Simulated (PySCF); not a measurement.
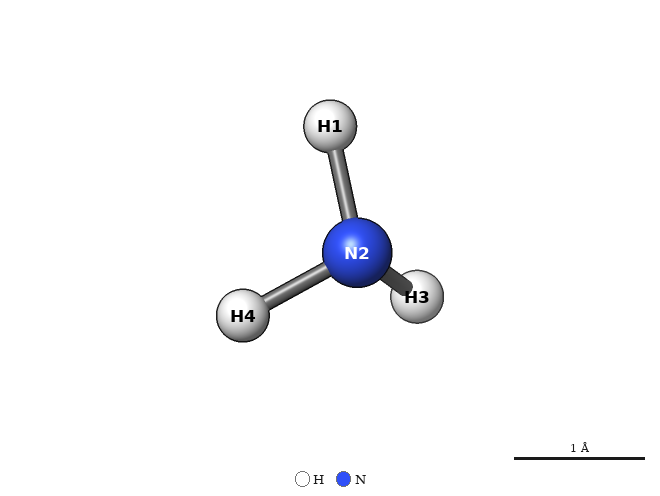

The view is orthographic, and the bar gives the scale. Computed geometry: PBE0-D4/def2-TZVP optimisation. No frequency run is at hand to confirm it as a minimum.

Give an XYZ file in the frame of the picture: x to the right, y up, z towards the viewer, origin at the mean of the atomic positions.

```xyz
4
NH3
H   -0.05   0.94   0.08
N    0.16  -0.04   0.23
H    0.62  -0.38  -0.60
H   -0.73  -0.52   0.30
```

Run time: the PBE0-D4/def2-TZVP relaxation behind this (4 atoms in its input) took 2.7 s of wall time on 4 threads of Arm Neoverse V1. The host was shared with other jobs, which can slow a run.
